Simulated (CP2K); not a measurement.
# 3-vinylpyridine: bond lengths and angles

3-vinylpyridine (C₇H₇N), its geometry optimised with PBE in CP2K. Hydrogen atoms carry no label.

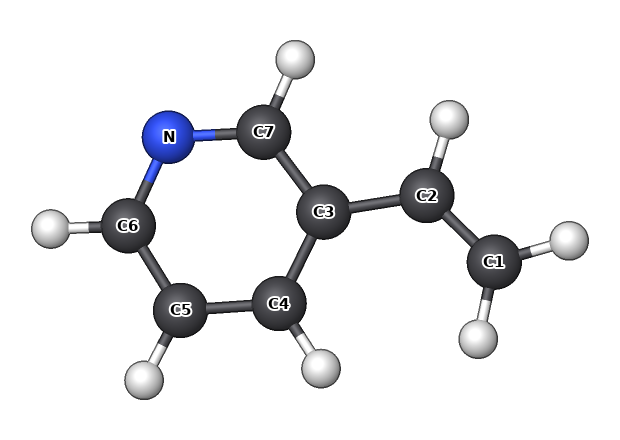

All atoms other than hydrogen lie in one plane, to within 0.01 Å. Among the bonds without hydrogen the shortest is an N–C bond with 1.341 Å, the longest a C–C bond with 1.467 Å. As a rule a carbon–carbon single bond measures about 1.54 Å, a double bond 1.34 Å and a triple bond 1.20 Å, so the lengths tell the bonds apart.

```
 bond  length (Å)
C1–C2       1.344
C2–C3       1.467
C3–C4       1.406
C3–C7       1.410
C4–C5       1.391
C5–C6       1.400
 C6–N       1.344
 N–C7       1.341
```

| angle | degrees |
| --- | --- |
| C1–C2–C3 | 127.4 |
| C2–C3–C4 | 124.4 |
| C2–C3–C7 | 119.1 |
| C4–C3–C7 | 116.5 |
| C3–C4–C5 | 119.3 |
| C4–C5–C6 | 119.0 |
| C5–C6–N | 123.3 |
| C6–N–C7 | 116.8 |
| C3–C7–N | 125.1 |

The run (CP2K, relaxation, PBE, C7H7N, 15 atoms, basis TZV2P-MOLOPT) took 7.7 min on 2 threads of Arm Neoverse V1, shared host.
